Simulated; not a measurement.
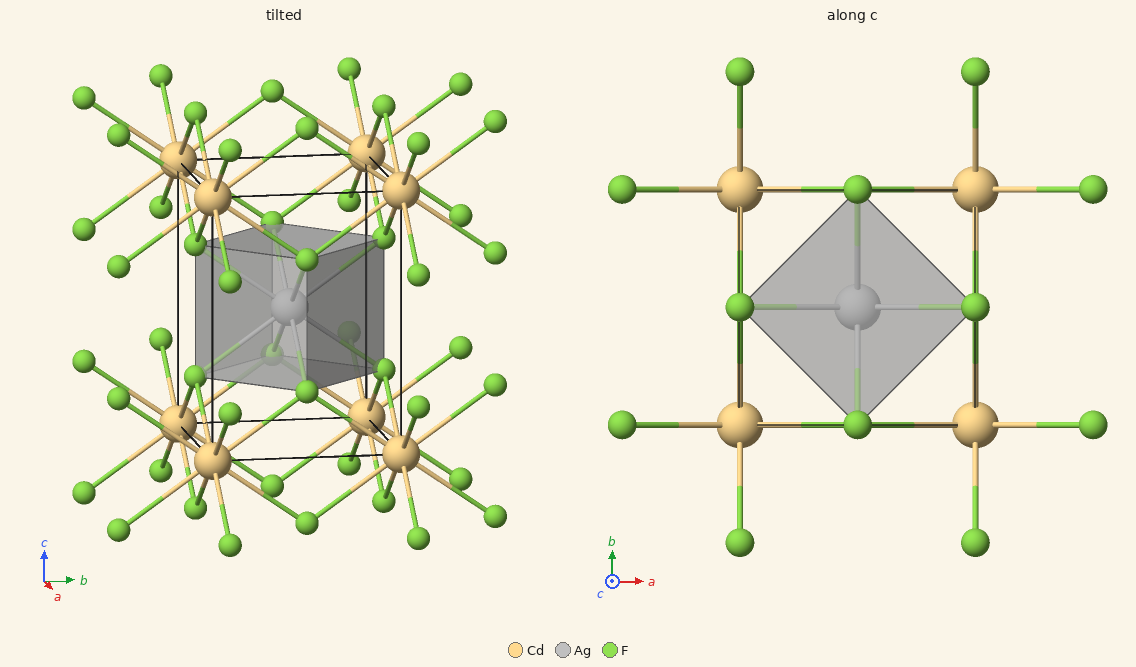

Polyhedral representation of a periodic structure, projected slightly off an axis and along the c axis. Atoms at the boundary of the conventional unit cell (the box) are drawn once for each face, edge or corner they touch. A few atoms beyond the faces are included.

CdAgF$_{4}$, space group P4/mmm (No. 123), a = 3.886 Å, b = 3.886 Å, c = 5.454 Å, α = 90.00°, β = 90.00°, γ = 90.00°. The structure comes from a structure type filled with these elements by a generator (whether the compound takes this form wasn't checked). Earlier steps of the study, as a rule a relaxation of our own, may have changed the cell and positions, so they can lie some per cent off the listed ones. The program was used for an electronic-structure calculation on it.

This one geometry was computed with an electronic-structure code (DFT, plane waves, PAW) at three levels of theory: PBEsol, PBE and r2SCAN.

Which level gives the highest pressure at this volume, and what does that say about its equilibrium volume?

Highest: PBE (0.0 GPa), which points to the largest equilibrium volume. Lowest, with the smallest volume: PBEsol (-5.2 GPa) and r2SCAN (-5.1 GPa). Levels within 0.5 GPa of each other can't be told apart.

How does the band gap change with the level of theory?

All levels give a metal.

Collect the results in a table.

| level | cutoff (eV) | k-mesh of the run's cell | gap (eV) | pressure (GPa) |
| --- | --- | --- | --- | --- |
| PBEsol | 420 | 10×10×8 | metal | -5.2 |
| PBE | 420 | 10×10×8 | metal | 0.0 |
| r2SCAN | 500 | 10×10×8 | metal | -5.1 |

Gaps are taken on the k-mesh, the band path or extra points of each run.

Run times: 3 timed runs behind this (inputs of 6 atoms) took 39 to 48 s of wall time each, on 4 threads of Arm Neoverse V1. Of these: r2SCAN single point, 39 s; PBEsol single point, 48 s. Launch command: `dft run input.yaml --threads 4 --pin off --max-ram 8192MiB --backend cpu --events-out ev --progress --plain --runs-dir out`. This isn't a like-for-like benchmark. The hosts were shared, and the program was a development build.
